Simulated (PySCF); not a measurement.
**BF₂H₅OSi₂ (SMILES O[Si](F)(F)B[SiH3]): density, localisation and related maps**

```xyz
11

Si    1.4222   -0.1164    0.2791
F     2.8658    0.4306   -0.2068
F     1.4432   -1.6827   -0.1315
B    -0.1609    0.7774   -0.5380
Si   -1.9301   -0.1704   -0.6082
O     1.3049    0.0534    1.9055
H    -0.0526    1.8712   -1.0374
H    -1.8640   -0.9240   -1.9076
H    -2.1269   -1.1629    0.4908
H    -3.1043    0.7532   -0.6621
H     2.0812   -0.0858    2.4571
```

Geometry: PBE0-D3(BJ)/def2-SVP.

Theory: PBE0/pcSseg-2, SCF density, gas phase, non-relativistic in PySCF.

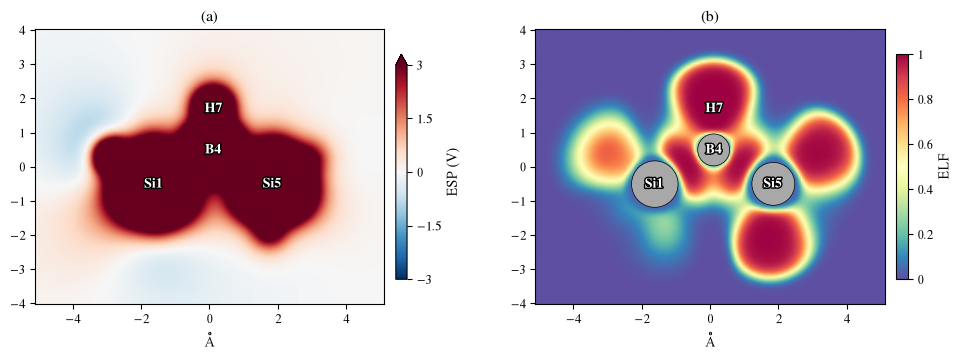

Figure 1. (a) electrostatic potential; (b) electron localisation function on the plane of atoms Si5, B4 and H7. Grey discs cover the atomic cores in the ELF map.

**What does the map show?**

- The section cuts through Si, B and H sites.
- Si–B (1.99 Å): the ELF peaks at about 1 between the atoms: localised, covalent bonding.
- B–H (1.21 Å): the ELF climbs to about 1 towards the hydrogen, as it does in any bond to H: a covalent bond by its length.
- The ELF also peaks beside F2, away from the bonds: lone-pair regions.
- In this plane, outside the dense part of the molecule, the potential is most negative (−0.8 V) near F2, which lies off the plane.

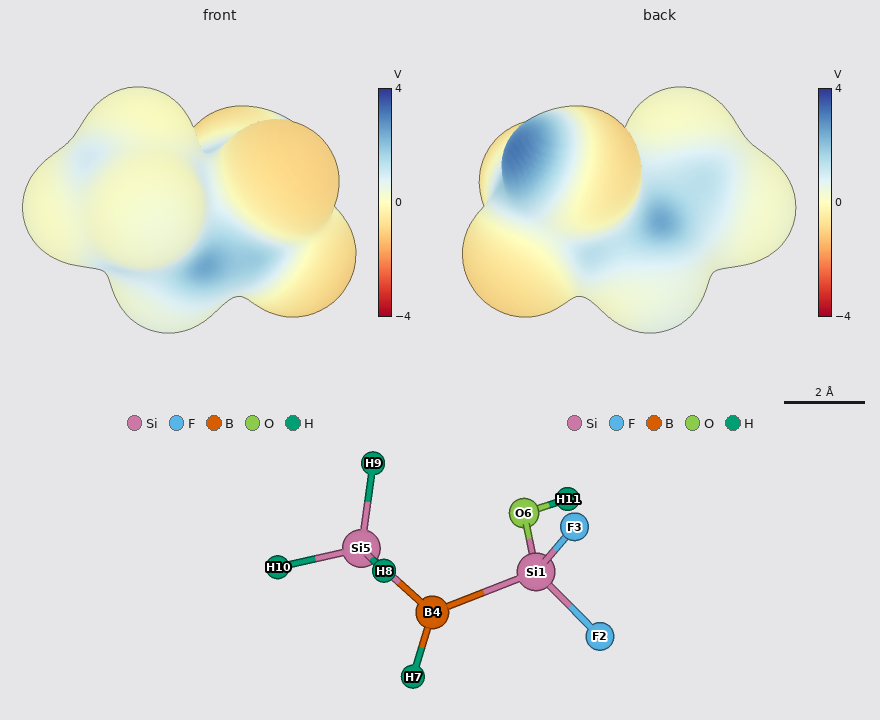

Figure 2. The electrostatic potential painted on the density surface at 0.002 e/bohr³, seen from the front and from behind; the colour scale runs from red (negative) to blue (positive). The bare structure is drawn below in the same view.

**Describe the electrostatic potential map.**

The most negative region (about −0.9 V) lies over F2 and F3, the most positive (about +3.0 V) over H11.

**How polar is the molecule by this calculation?**

Its dipole moment is 1.36 D.

Run time: the PBE0/pcSseg-2 NMR shielding run behind this (11 atoms in its input) took 72 s (wall time) on one thread of Arm Neoverse V1, with a peak memory of 1.1 GiB. The host was shared, so the time is rough.
